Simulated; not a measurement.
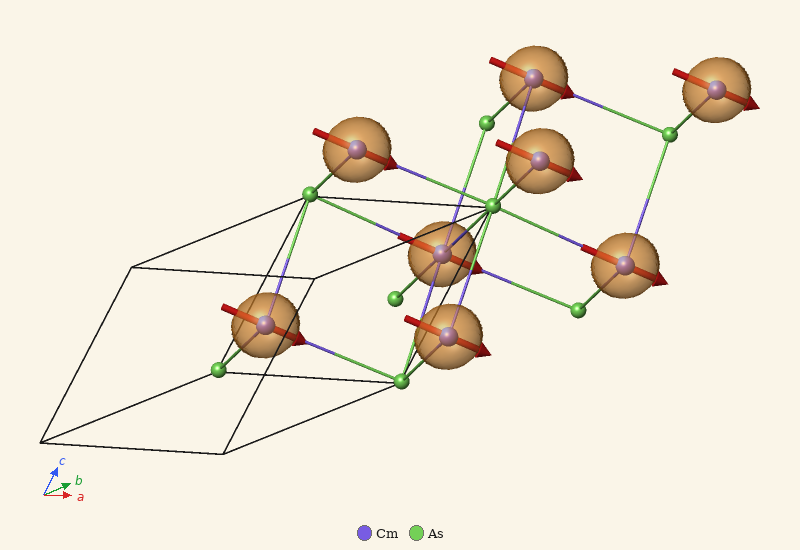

Figure 1: CmAs. Isosurface of the size of the magnetisation density at 1.5 e/Å³ (orange), with the spin moments of the magnetic sites as arrows; seen at an oblique angle.

Space group I4mm; started from the rocksalt prototype; changed on purpose from its base cell (atom 2 (As) moved 0.12 A along y); not relaxed (largest force 0.6 eV/Å); the SCF solution may not be the lowest one; no Hubbard U on the f states.

Method: DFT PBE, spin-orbit coupling, plane waves, PAW.

The density is the valence pseudo-density of a PAW calculation; it isn't the true density close to the nuclei.

```
CELL_PARAMETERS angstrom
0.00000 2.94613 2.94613
2.94613 0.00000 2.94613
2.94613 2.94613 0.00000
ATOMIC_POSITIONS crystal
Cm 0.50000 0.50000 0.50000
As 0.02037 0.97963 0.02037
```

Question: Describe the magnetic structure.

Answer: Spin moments: Cm 5.8 μB. There is one magnetic site in the cell, along [1 1 −1] of the cell.

Cost: a run of the PBE single point with spin-orbit coupling behind this (2 atoms in its input) took 74 s of wall time on 4 threads of Arm Neoverse V1, with a peak memory of 1.5 GiB. The host was shared, and the program was a development build.
